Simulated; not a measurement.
SiNH5O: molecular dynamics (part 1 of 3)

SiNH5O, computed with RKS revPBE-D4/def2-SVP.

It belongs to a series of runs on one base structure; here: dynamics from the highest image of the converged band. Figures and captions count atoms from 1; the log counts them from 0 in places.

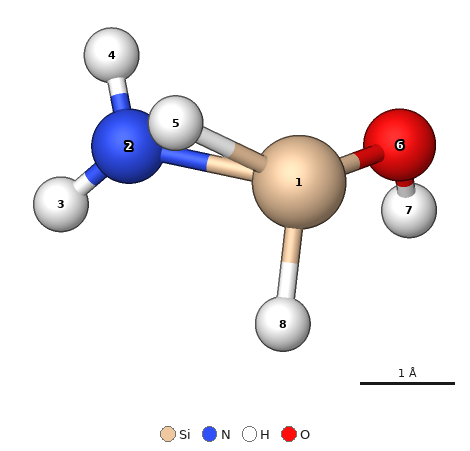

Fig. 1: The structure as given in the input (ball-and-stick view, seen at a tilt; atoms are numbered from 1 in the order of the input).

### Input file
```yaml
crystal:
  periodic: [false, false, false]
  atoms:
    - { symbol: Si, position_ang: [0.295925, 0.068414, -0.336746] }
    - { symbol: "N", position_ang: [0.880153, -0.070759, 1.498435] }
    - { symbol: H, position_ang: [0.487102, -0.623832, 2.28104] }
    - { symbol: H, position_ang: [1.386836, 0.746535, 1.86183] }
    - { symbol: H, position_ang: [1.715745, -0.348331, 0.419593] }
    - { symbol: O, position_ang: [-0.698284, 1.431483, -0.564129] }
    - { symbol: H, position_ang: [-1.636284, 1.278386, -0.342779] }
    - { symbol: H, position_ang: [-0.610291, -1.162297, -0.286242] }
basis:
  gaussian: { orbitals: def2-SVP }
hamiltonian:
  xc: revpbe
  dispersion: d4
md:
  timestep: 0.5
  n_steps: 200
  ensemble: nve
  temperature: 300.0
  initial_velocities: maxwell_boltzmann
  seed: 11753
```

Hardware: 1 thread of Intel Xeon (Sapphire Rapids), 32 GiB of memory available, shared host.

Launched with:
```bash
dft run input.yaml --threads 1 --pin off --max-ram 2048MiB --backend cpu --events-out ev --progress --plain --runs-dir out
```

### Output
```
Engine: dft, x86_64-unknown-linux-gnu
Functional definition: revPBE
  parameter kappa = 1.245
  parameter beta = 0.06672455060314922
  exchange = pbe_x(kappa = kappa, mu = beta*pi^2/3)
  correlation = pbe_c(beta = beta)
801 factors; their error is unknown
mean field evaluation 1: about -11476.1898 eV, gradient 7.4e1 eV
mean field evaluation 2: about -11432.3125 eV, gradient 1.5e2 eV
mean field evaluation 4: about -11486.5478 eV, gradient 9.7e0 eV
mean field evaluation 8: about -11486.8783 eV, gradient 2.7e-1 eV
mean field evaluation 16: about -11486.8282 eV, gradient 8.5e-5 eV
mean field -11486.82817754 eV, -422.1331494729 hartree, gradient 2.6e-5 eV, S^2 0.000000; 0 other end points of the search recorded, 0 dependent functions left out
the calculation of the forces begins
reference -11486.82821902 eV, -422.1331509972 hartree; 17, 17 occupied and 54, 54 virtual orbitals, 801 factors
md step     0: t =     0.00 fs  T =   300.0 K  F+E_penalty+E_count = -11487.20775220 eV  E_kin = 0.232668 eV  conserved = -11486.97508421 eV  (26 SCF iters)
these checks for a lower state are left out or cut short: starts, cluster_reference, orbital_swaps, neighbouring_geometries, increment
801 factors; their error is unknown
mean field -11486.82392819 eV, -422.1329933119 hartree, gradient 1.6e-5 eV, S^2 0.000000; 0 other end points of the search recorded, 0 dependent functions left out
the calculation of the forces begins
reference -11486.82396952 eV, -422.1329948311 hartree; 17, 17 occupied and 54, 54 virtual orbitals, 801 factors
md step     1: t =     0.50 fs  T =   295.1 K  F+E_penalty+E_count = -11487.20389266 eV  E_kin = 0.228892 eV  conserved = -11486.97500072 eV  (30 SCF iters, 3 dispersion substeps)
[... from here on the SCF iterations and repeated set-up lines of each step are left out, up to the last step ...]
md step     2: t =     1.00 fs  T =   282.4 K  F+E_penalty+E_count = -11487.19378210 eV  E_kin = 0.219042 eV  conserved = -11486.97473964 eV  (30 SCF iters, 3 dispersion substeps)
md step     3: t =     1.50 fs  T =   267.0 K  F+E_penalty+E_count = -11487.18149946 eV  E_kin = 0.207074 eV  conserved = -11486.97442581 eV  (30 SCF iters, 3 dispersion substeps)
md step     4: t =     2.00 fs  T =   254.8 K  F+E_penalty+E_count = -11487.17188027 eV  E_kin = 0.197646 eV  conserved = -11486.97423439 eV  (30 SCF iters, 3 dispersion substeps)
md step     5: t =     2.50 fs  T =   249.6 K  F+E_penalty+E_count = -11487.16788769 eV  E_kin = 0.193618 eV  conserved = -11486.97426920 eV  (30 SCF iters, 3 dispersion substeps)
md step     6: t =     3.00 fs  T =   250.9 K  F+E_penalty+E_count = -11487.16906552 eV  E_kin = 0.194582 eV  conserved = -11486.97448342 eV  (30 SCF iters, 3 dispersion substeps)
md step     7: t =     3.50 fs  T =   254.6 K  F+E_penalty+E_count = -11487.17221043 eV  E_kin = 0.197486 eV  conserved = -11486.97472416 eV  (30 SCF iters, 3 dispersion substeps)
md step     8: t =     4.00 fs  T =   256.3 K  F+E_penalty+E_count = -11487.17364114 eV  E_kin = 0.198791 eV  conserved = -11486.97484970 eV  (29 SCF iters, 3 dispersion substeps)
md step     9: t =     4.50 fs  T =   253.4 K  F+E_penalty+E_count = -11487.17137077 eV  E_kin = 0.196564 eV  conserved = -11486.97480694 eV  (30 SCF iters, 3 dispersion substeps)
md step    10: t =     5.00 fs  T =   246.8 K  F+E_penalty+E_count = -11487.16599786 eV  E_kin = 0.191371 eV  conserved = -11486.97462713 eV  (31 SCF iters, 3 dispersion substeps)
md step    11: t =     5.50 fs  T =   239.7 K  F+E_penalty+E_count = -11487.16029794 eV  E_kin = 0.185917 eV  conserved = -11486.97438069 eV  (30 SCF iters, 3 dispersion substeps)
md step    12: t =     6.00 fs  T =   237.3 K  F+E_penalty+E_count = -11487.15815135 eV  E_kin = 0.184011 eV  conserved = -11486.97413996 eV  (30 SCF iters, 3 dispersion substeps)
md step    13: t =     6.50 fs  T =   244.2 K  F+E_penalty+E_count = -11487.16339102 eV  E_kin = 0.189428 eV  conserved = -11486.97396340 eV  (29 SCF iters, 3 dispersion substeps)
md step    14: t =     7.00 fs  T =   264.3 K  F+E_penalty+E_count = -11487.17885320 eV  E_kin = 0.204961 eV  conserved = -11486.97389230 eV  (29 SCF iters, 3 dispersion substeps)
md step    15: t =     7.50 fs  T =   298.9 K  F+E_penalty+E_count = -11487.20572390 eV  E_kin = 0.231777 eV  conserved = -11486.97394727 eV  (30 SCF iters, 3 dispersion substeps)
md step    16: t =     8.00 fs  T =   347.0 K  F+E_penalty+E_count = -11487.24325452 eV  E_kin = 0.269132 eV  conserved = -11486.97412283 eV  (30 SCF iters, 3 dispersion substeps)
md step    17: t =     8.50 fs  T =   405.6 K  F+E_penalty+E_count = -11487.28893153 eV  E_kin = 0.314544 eV  conserved = -11486.97438741 eV  (27 SCF iters, 3 dispersion substeps)
md step    18: t =     9.00 fs  T =   469.8 K  F+E_penalty+E_count = -11487.33908146 eV  E_kin = 0.364383 eV  conserved = -11486.97469851 eV  (30 SCF iters, 3 dispersion substeps)
md step    19: t =     9.50 fs  T =   534.6 K  F+E_penalty+E_count = -11487.38964732 eV  E_kin = 0.414613 eV  conserved = -11486.97503404 eV  (29 SCF iters, 3 dispersion substeps)
md step    20: t =    10.00 fs  T =   594.7 K  F+E_penalty+E_count = -11487.43666341 eV  E_kin = 0.461258 eV  conserved = -11486.97540530 eV  (29 SCF iters, 3 dispersion substeps)
md step    21: t =    10.50 fs  T =   645.3 K  F+E_penalty+E_count = -11487.47623169 eV  E_kin = 0.500433 eV  conserved = -11486.97579852 eV  (28 SCF iters, 3 dispersion substeps)
md step    22: t =    11.00 fs  T =   681.8 K  F+E_penalty+E_count = -11487.50481845 eV  E_kin = 0.528774 eV  conserved = -11486.97604461 eV  (28 SCF iters, 3 dispersion substeps)
md step    23: t =    11.50 fs  T =   703.7 K  F+E_penalty+E_count = -11487.52158494 eV  E_kin = 0.545790 eV  conserved = -11486.97579457 eV  (26 SCF iters, 3 dispersion substeps)
md step    24: t =    12.00 fs  T =   719.4 K  F+E_penalty+E_count = -11487.53280482 eV  E_kin = 0.557936 eV  conserved = -11486.97486849 eV  (27 SCF iters, 3 dispersion substeps)
md step    25: t =    12.50 fs  T =   747.4 K  F+E_penalty+E_count = -11487.55343824 eV  E_kin = 0.579647 eV  conserved = -11486.97379132 eV  (29 SCF iters, 3 dispersion substeps)
md step    26: t =    13.00 fs  T =   806.6 K  F+E_penalty+E_count = -11487.59915515 eV  E_kin = 0.625544 eV  conserved = -11486.97361095 eV  (27 SCF iters, 3 dispersion substeps)
md step    27: t =    13.50 fs  T =   899.1 K  F+E_penalty+E_count = -11487.67207506 eV  E_kin = 0.697339 eV  conserved = -11486.97473594 eV  (29 SCF iters, 3 dispersion substeps)
md step    28: t =    14.00 fs  T =  1004.8 K  F+E_penalty+E_count = -11487.75560698 eV  E_kin = 0.779264 eV  conserved = -11486.97634268 eV  (27 SCF iters, 3 dispersion substeps)
md step    29: t =    14.50 fs  T =  1094.2 K  F+E_penalty+E_count = -11487.82594827 eV  E_kin = 0.848639 eV  conserved = -11486.97730882 eV  (27 SCF iters, 3 dispersion substeps)
md step    30: t =    15.00 fs  T =  1148.6 K  F+E_penalty+E_count = -11487.86807818 eV  E_kin = 0.890824 eV  conserved = -11486.97725385 eV  (27 SCF iters, 3 dispersion substeps)
md step    31: t =    15.50 fs  T =  1167.4 K  F+E_penalty+E_count = -11487.88188646 eV  E_kin = 0.905369 eV  conserved = -11486.97651794 eV  (27 SCF iters, 3 dispersion substeps)
md step    32: t =    16.00 fs  T =  1163.3 K  F+E_penalty+E_count = -11487.87781486 eV  E_kin = 0.902199 eV  conserved = -11486.97561576 eV  (27 SCF iters, 3 dispersion substeps)
md step    33: t =    16.50 fs  T =  1153.3 K  F+E_penalty+E_count = -11487.86937209 eV  E_kin = 0.894481 eV  conserved = -11486.97489092 eV  (28 SCF iters, 3 dispersion substeps)
md step    34: t =    17.00 fs  T =  1151.8 K  F+E_penalty+E_count = -11487.86779293 eV  E_kin = 0.893328 eV  conserved = -11486.97446509 eV  (28 SCF iters, 3 dispersion substeps)
md step    35: t =    17.50 fs  T =  1167.7 K  F+E_penalty+E_count = -11487.87994331 eV  E_kin = 0.905633 eV  conserved = -11486.97431032 eV  (28 SCF iters, 3 dispersion substeps)
md step    36: t =    18.00 fs  T =  1204.6 K  F+E_penalty+E_count = -11487.90855880 eV  E_kin = 0.934224 eV  conserved = -11486.97433522 eV  (28 SCF iters, 3 dispersion substeps)
md step    37: t =    18.50 fs  T =  1262.4 K  F+E_penalty+E_count = -11487.95352726 eV  E_kin = 0.979063 eV  conserved = -11486.97446446 eV  (27 SCF iters, 3 dispersion substeps)
md step    38: t =    19.00 fs  T =  1338.7 K  F+E_penalty+E_count = -11488.01295379 eV  E_kin = 1.038241 eV  conserved = -11486.97471277 eV  (27 SCF iters, 3 dispersion substeps)
md step    39: t =    19.50 fs  T =  1428.3 K  F+E_penalty+E_count = -11488.08291364 eV  E_kin = 1.107703 eV  conserved = -11486.97521050 eV  (27 SCF iters, 3 dispersion substeps)
md step    40: t =    20.00 fs  T =  1520.8 K  F+E_penalty+E_count = -11488.15561372 eV  E_kin = 1.179500 eV  conserved = -11486.97611412 eV  (27 SCF iters, 3 dispersion substeps)
md step    41: t =    20.50 fs  T =  1598.9 K  F+E_penalty+E_count = -11488.21741582 eV  E_kin = 1.240028 eV  conserved = -11486.97738802 eV  (29 SCF iters, 3 dispersion substeps)
md step    42: t =    21.00 fs  T =  1639.3 K  F+E_penalty+E_count = -11488.24995751 eV  E_kin = 1.271383 eV  conserved = -11486.97857477 eV  (27 SCF iters, 3 dispersion substeps)
md step    43: t =    21.50 fs  T =  1623.0 K  F+E_penalty+E_count = -11488.23751393 eV  E_kin = 1.258716 eV  conserved = -11486.97879811 eV  (28 SCF iters, 3 dispersion substeps)
md step    44: t =    22.00 fs  T =  1550.6 K  F+E_penalty+E_count = -11488.17991854 eV  E_kin = 1.202611 eV  conserved = -11486.97730762 eV  (28 SCF iters, 3 dispersion substeps)
md step    45: t =    22.50 fs  T =  1454.2 K  F+E_penalty+E_count = -11488.10237151 eV  E_kin = 1.127832 eV  conserved = -11486.97453948 eV  (29 SCF iters, 3 dispersion substeps)
md step    46: t =    23.00 fs  T =  1385.8 K  F+E_penalty+E_count = -11488.04730748 eV  E_kin = 1.074804 eV  conserved = -11486.97250336 eV  (28 SCF iters, 3 dispersion substeps)
md step    47: t =    23.50 fs  T =  1382.2 K  F+E_penalty+E_count = -11488.04493922 eV  E_kin = 1.071947 eV  conserved = -11486.97299271 eV  (28 SCF iters, 3 dispersion substeps)
md step    48: t =    24.00 fs  T =  1434.8 K  F+E_penalty+E_count = -11488.08815418 eV  E_kin = 1.112743 eV  conserved = -11486.97541154 eV  (28 SCF iters, 3 dispersion substeps)
md step    49: t =    24.50 fs  T =  1499.5 K  F+E_penalty+E_count = -11488.14059450 eV  E_kin = 1.162973 eV  conserved = -11486.97762172 eV  (28 SCF iters, 3 dispersion substeps)
md step    50: t =    25.00 fs  T =  1532.6 K  F+E_penalty+E_count = -11488.16700458 eV  E_kin = 1.188659 eV  conserved = -11486.97834548 eV  (28 SCF iters, 3 dispersion substeps)
md step    51: t =    25.50 fs  T =  1515.6 K  F+E_penalty+E_count = -11488.15318324 eV  E_kin = 1.175420 eV  conserved = -11486.97776304 eV  (28 SCF iters, 3 dispersion substeps)
md step    52: t =    26.00 fs  T =  1455.2 K  F+E_penalty+E_count = -11488.10518564 eV  E_kin = 1.128581 eV  conserved = -11486.97660448 eV  (28 SCF iters, 3 dispersion substeps)
md step    53: t =    26.50 fs  T =  1371.6 K  F+E_penalty+E_count = -11488.03919696 eV  E_kin = 1.063773 eV  conserved = -11486.97542403 eV  (28 SCF iters, 3 dispersion substeps)
md step    54: t =    27.00 fs  T =  1287.4 K  F+E_penalty+E_count = -11487.97295121 eV  E_kin = 0.998489 eV  conserved = -11486.97446221 eV  (28 SCF iters, 3 dispersion substeps)
md step    55: t =    27.50 fs  T =  1222.0 K  F+E_penalty+E_count = -11487.92150891 eV  E_kin = 0.947731 eV  conserved = -11486.97377791 eV  (28 SCF iters, 3 dispersion substeps)
md step    56: t =    28.00 fs  T =  1189.4 K  F+E_penalty+E_count = -11487.89582704 eV  E_kin = 0.922425 eV  conserved = -11486.97340205 eV  (28 SCF iters, 3 dispersion substeps)
md step    57: t =    28.50 fs  T =  1197.2 K  F+E_penalty+E_count = -11487.90191528 eV  E_kin = 0.928491 eV  conserved = -11486.97342405 eV  (28 SCF iters, 3 dispersion substeps)
md step    58: t =    29.00 fs  T =  1244.7 K  F+E_penalty+E_count = -11487.93932656 eV  E_kin = 0.965355 eV  conserved = -11486.97397178 eV  (28 SCF iters, 3 dispersion substeps)
md step    59: t =    29.50 fs  T =  1320.6 K  F+E_penalty+E_count = -11487.99931621 eV  E_kin = 1.024220 eV  conserved = -11486.97509624 eV  (28 SCF iters, 3 dispersion substeps)
md step    60: t =    30.00 fs  T =  1402.5 K  F+E_penalty+E_count = -11488.06439670 eV  E_kin = 1.087761 eV  conserved = -11486.97663619 eV  (28 SCF iters, 3 dispersion substeps)
md step    61: t =    30.50 fs  T =  1461.1 K  F+E_penalty+E_count = -11488.11129255 eV  E_kin = 1.133163 eV  conserved = -11486.97812907 eV  (28 SCF iters, 3 dispersion substeps)
md step    62: t =    31.00 fs  T =  1469.5 K  F+E_penalty+E_count = -11488.11852055 eV  E_kin = 1.139712 eV  conserved = -11486.97880834 eV  (28 SCF iters, 3 dispersion substeps)
md step    63: t =    31.50 fs  T =  1418.7 K  F+E_penalty+E_count = -11488.07817455 eV  E_kin = 1.100303 eV  conserved = -11486.97787146 eV  (28 SCF iters, 3 dispersion substeps)
md step    64: t =    32.00 fs  T =  1330.3 K  F+E_penalty+E_count = -11488.00703810 eV  E_kin = 1.031723 eV  conserved = -11486.97531503 eV  (28 SCF iters, 3 dispersion substeps)
md step    65: t =    32.50 fs  T =  1253.3 K  F+E_penalty+E_count = -11487.94475273 eV  E_kin = 0.972000 eV  conserved = -11486.97275309 eV  (28 SCF iters, 3 dispersion substeps)
md step    66: t =    33.00 fs  T =  1233.8 K  F+E_penalty+E_count = -11487.92926699 eV  E_kin = 0.956849 eV  conserved = -11486.97241803 eV  (28 SCF iters, 3 dispersion substeps)
md step    67: t =    33.50 fs  T =  1277.5 K  F+E_penalty+E_count = -11487.96537652 eV  E_kin = 0.990791 eV  conserved = -11486.97458553 eV  (28 SCF iters, 3 dispersion substeps)
md step    68: t =    34.00 fs  T =  1345.7 K  F+E_penalty+E_count = -11488.02091314 eV  E_kin = 1.043688 eV  conserved = -11486.97722535 eV  (28 SCF iters, 3 dispersion substeps)
md step    69: t =    34.50 fs  T =  1388.2 K  F+E_penalty+E_count = -11488.05510368 eV  E_kin = 1.076624 eV  conserved = -11486.97847974 eV  (28 SCF iters, 3 dispersion substeps)
md step    70: t =    35.00 fs  T =  1377.2 K  F+E_penalty+E_count = -11488.04621842 eV  E_kin = 1.068100 eV  conserved = -11486.97811874 eV  (28 SCF iters, 3 dispersion substeps)
md step    71: t =    35.50 fs  T =  1315.2 K  F+E_penalty+E_count = -11487.99690976 eV  E_kin = 1.020033 eV  conserved = -11486.97687706 eV  (28 SCF iters, 3 dispersion substeps)
md step    72: t =    36.00 fs  T =  1223.6 K  F+E_penalty+E_count = -11487.92447379 eV  E_kin = 0.948988 eV  conserved = -11486.97548601 eV  (29 SCF iters, 3 dispersion substeps)
md step    73: t =    36.50 fs  T =  1128.8 K  F+E_penalty+E_count = -11487.84980534 eV  E_kin = 0.875467 eV  conserved = -11486.97433870 eV  (28 SCF iters, 3 dispersion substeps)
md step    74: t =    37.00 fs  T =  1053.7 K  F+E_penalty+E_count = -11487.79080540 eV  E_kin = 0.817231 eV  conserved = -11486.97357428 eV  (29 SCF iters, 3 dispersion substeps)
md step    75: t =    37.50 fs  T =  1014.0 K  F+E_penalty+E_count = -11487.75962378 eV  E_kin = 0.786384 eV  conserved = -11486.97324009 eV  (30 SCF iters, 3 dispersion substeps)
md step    76: t =    38.00 fs  T =  1016.3 K  F+E_penalty+E_count = -11487.76154783 eV  E_kin = 0.788172 eV  conserved = -11486.97337609 eV  (30 SCF iters, 3 dispersion substeps)
md step    77: t =    38.50 fs  T =  1057.7 K  F+E_penalty+E_count = -11487.79430645 eV  E_kin = 0.820309 eV  conserved = -11486.97399723 eV  (28 SCF iters, 3 dispersion substeps)
md step    78: t =    39.00 fs  T =  1125.6 K  F+E_penalty+E_count = -11487.84797409 eV  E_kin = 0.872932 eV  conserved = -11486.97504229 eV  (29 SCF iters, 3 dispersion substeps)
md step    79: t =    39.50 fs  T =  1198.9 K  F+E_penalty+E_count = -11487.90617930 eV  E_kin = 0.929832 eV  conserved = -11486.97634768 eV  (28 SCF iters, 3 dispersion substeps)
md step    80: t =    40.00 fs  T =  1252.6 K  F+E_penalty+E_count = -11487.94904735 eV  E_kin = 0.971439 eV  conserved = -11486.97760874 eV  (28 SCF iters, 3 dispersion substeps)
md step    81: t =    40.50 fs  T =  1263.8 K  F+E_penalty+E_count = -11487.95844512 eV  E_kin = 0.980149 eV  conserved = -11486.97829599 eV  (29 SCF iters, 3 dispersion substeps)
md step    82: t =    41.00 fs  T =  1223.2 K  F+E_penalty+E_count = -11487.92640471 eV  E_kin = 0.948689 eV  conserved = -11486.97771578 eV  (29 SCF iters, 3 dispersion substeps)
md step    83: t =    41.50 fs  T =  1146.8 K  F+E_penalty+E_count = -11487.86498299 eV  E_kin = 0.889384 eV  conserved = -11486.97559912 eV  (30 SCF iters, 3 dispersion substeps)
md step    84: t =    42.00 fs  T =  1077.2 K  F+E_penalty+E_count = -11487.80848254 eV  E_kin = 0.835464 eV  conserved = -11486.97301878 eV  (29 SCF iters, 3 dispersion substeps)
md step    85: t =    42.50 fs  T =  1062.5 K  F+E_penalty+E_count = -11487.79613579 eV  E_kin = 0.824035 eV  conserved = -11486.97210113 eV  (29 SCF iters, 3 dispersion substeps)
md step    86: t =    43.00 fs  T =  1118.7 K  F+E_penalty+E_count = -11487.84143752 eV  E_kin = 0.867645 eV  conserved = -11486.97379290 eV  (29 SCF iters, 3 dispersion substeps)
```

Cost: the revPBE-D4/def2-SVP dynamics run behind this (8 atoms in its input) took 3.3 min of wall time on one thread of Intel Xeon Platinum 8488C (Sapphire Rapids). The machine was shared, so the time is rough. The program was a development build.
